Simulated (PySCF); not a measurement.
## Run report: C₃H₇FO₂Si, excited-state calculation

System: C₃H₇FO₂Si.
Method: TDDFT CAM-B3LYP/def2-SVPD, vertical, gas phase, core orbitals frozen in the response (PySCF 2.14.0).

The geometry comes from this level: GFN2-xTB, normal-mode sample at 300 K. It belongs to a series of runs on one base structure; here: normal-mode sample 2 at 300 K.

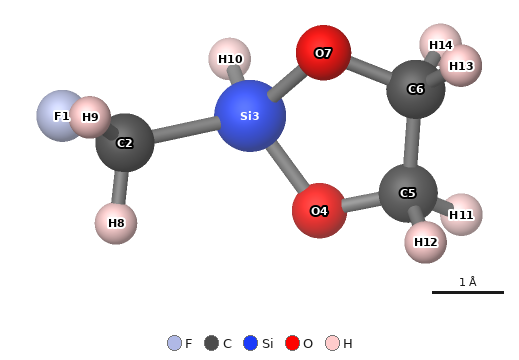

**Figure 1.** The input geometry (ball-and-stick view, seen on its broad side; atoms are numbered from 1 in the order of the input). Bond lengths as drawn: C–C 1.53 Å, C–F 1.39 Å, C–H 1.08 to 1.17 Å, C–O 1.37 to 1.42 Å, C–Si 1.95 Å, H–Si 1.49 Å and O–Si 1.64 to 1.68 Å.

Summary

| quantity | value |
| --- | --- |
| outcome | converged |
| total energy | −657.867347 hartree |
| HOMO | −9.52 eV |
| LUMO | 0.97 eV |
| dipole moment | 2.53 D |
| mean polarisability | 66.75 a.u. |
| lowest singlet excitation | 7.12 eV |
| hardware | 1 CPU thread, shared host |
| wall time | 22 s |
| peak memory | 0.96 GiB |

The input
```
{"job": {"kind": "uv", "xc": "CAM-B3LYP", "basis": "def2-SVPD", "nstates": 5, "ntriplets": 2}, "charge": 0, "multiplicity": 1}
F      3.359225    -0.071173     0.457954
C      2.415049     0.116183    -0.542323
Si     0.694936     0.017101     0.362938
O     -0.283192    -1.262072    -0.098673
C     -1.559609    -0.822131    -0.312708
C     -1.676668     0.638082     0.122787
O     -0.384676     1.230663     0.127075
H      2.535549    -0.893201    -1.074420
H      2.857124     0.947374    -1.199748
H      1.062795     0.059142     1.803042
H     -2.262730    -1.543981     0.279610
H     -1.860495    -0.974949    -1.373193
H     -2.361147     1.374969    -0.409419
H     -1.973319     0.735043     1.156185
```

The first line tells a small driver script what to run in PySCF; the rest is the geometry in Å.

What the program printed
```
coarse grid: 12480 points
cycle   1  E = -657.5822086915  dE =  1.014e+00  |g| = 9.723e-01  |ddm| = 5.185e+00
cycle   2  E = -657.4608974128  dE =  1.213e-01  |g| = 1.304e+00  |ddm| = 2.808e+00
cycle   3  E = -657.7588806208  dE = -2.980e-01  |g| = 5.134e-02  |ddm| = 1.448e+00
cycle   4  E = -657.7593989722  dE = -5.184e-04  |g| = 1.976e-02  |ddm| = 1.178e-01
cycle   5  E = -657.7594659979  dE = -6.703e-05  |g| = 1.053e-02  |ddm| = 4.284e-02
cycle   6  E = -657.7594854995  dE = -1.950e-05  |g| = 2.064e-03  |ddm| = 1.235e-02
cycle   7  E = -657.7594864056  dE = -9.062e-07  |g| = 4.806e-04  |ddm| = 3.632e-03
final grid: 117176 points
cycle   8  E = -657.8673452688  dE = -2.290e-05  |g| = 3.392e-03  |ddm| = 4.910e-02
cycle   9  E = -657.8673443719  dE =  8.969e-07  |g| = 4.294e-03  |ddm| = 8.222e-03
cycle  10  E = -657.8673474276  dE = -3.056e-06  |g| = 2.001e-04  |ddm| = 3.546e-03
cycle  11  E = -657.8673474348  dE = -7.266e-09  |g| = 1.322e-04  |ddm| = 4.873e-04
cycle  12  E = -657.8673474390  dE = -4.162e-09  |g| = 1.457e-05  |ddm| = 1.770e-04
cycle  13  E = -657.8673474391  dE = -5.844e-11  |g| = 9.229e-06  |ddm| = 3.245e-05
```

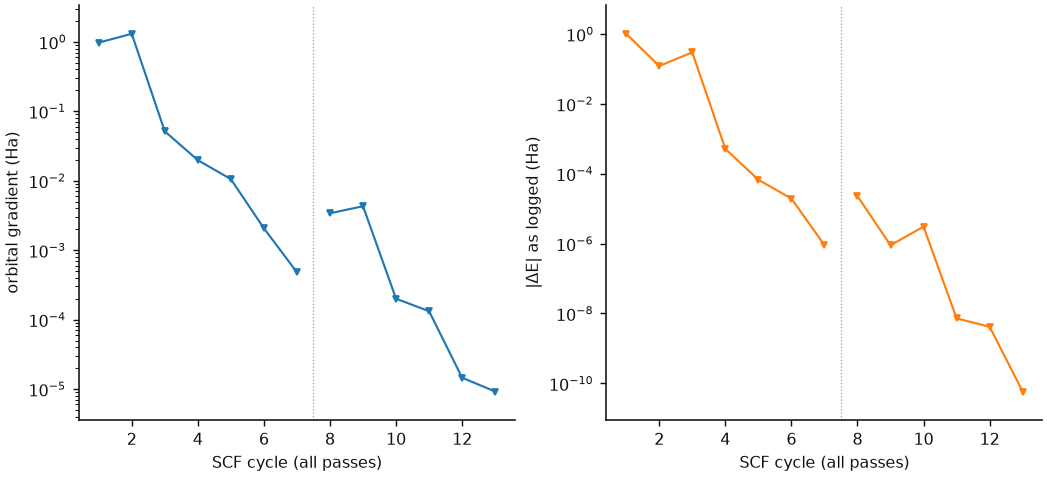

**Figure 2.** Convergence of the self-consistent field: orbital gradient and size of the energy change against the SCF cycle. The dotted line marks the change from a coarse to the final integration grid. The first 7 cycles use a coarse grid, the final grid takes over at cycle 8, and the field converges after 13 cycles in all.

```
converged SCF energy = -657.8673474391

Static polarisability (au): isotropic 66.754, principal 59.579 61.406 79.277

Singlet excitations
state   eV       nm        f      main configurations
  1   7.1207    174.1   0.01042   H->L 0.55, H-1->L+1 0.13, H-1->L 0.12
  2   7.2743    170.4   0.01326   H-1->L 0.60, H->L 0.24
  3   7.4918    165.5   0.00165   H-1->L+2 0.51, H-1->L+1 0.15, H->L+2 0.12
  4   7.7454    160.1   0.01486   H->L+2 0.53, H-1->L+1 0.30
  5   7.8878    157.2   0.01139   H->L+1 0.34, H-1->L 0.15, H-1->L+2 0.11

Triplet excitations (Tamm-Dancoff, eV): 6.7145 7.0083
```

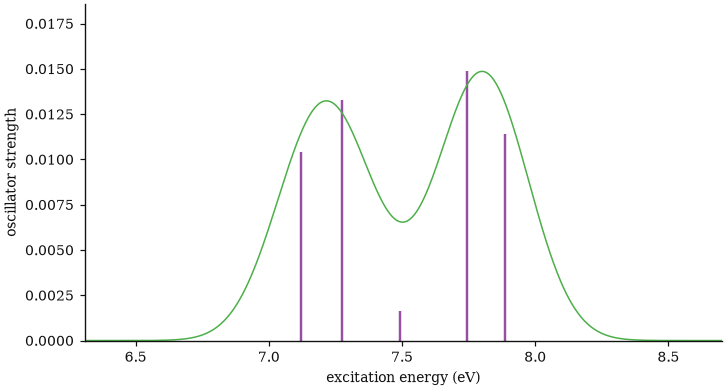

**Figure 3.** Computed excitations as sticks (degenerate states added up, dark ones marked on the axis), with a Gaussian envelope of 0.35 eV full width at half maximum, scaled to the tallest. Of the 5 states the lowest lies at 7.12 eV (f = 0.010); the strongest line is at 7.75 eV, or 160 nm (f = 0.015).

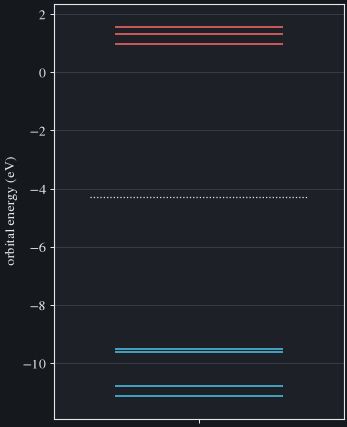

**Figure 4.** Orbital energies near the frontier; the dotted line parts filled from empty levels, and levels within 0.02 eV of each other stand side by side. Highest filled −9.52 eV, lowest empty 0.97 eV, 10.49 eV apart.
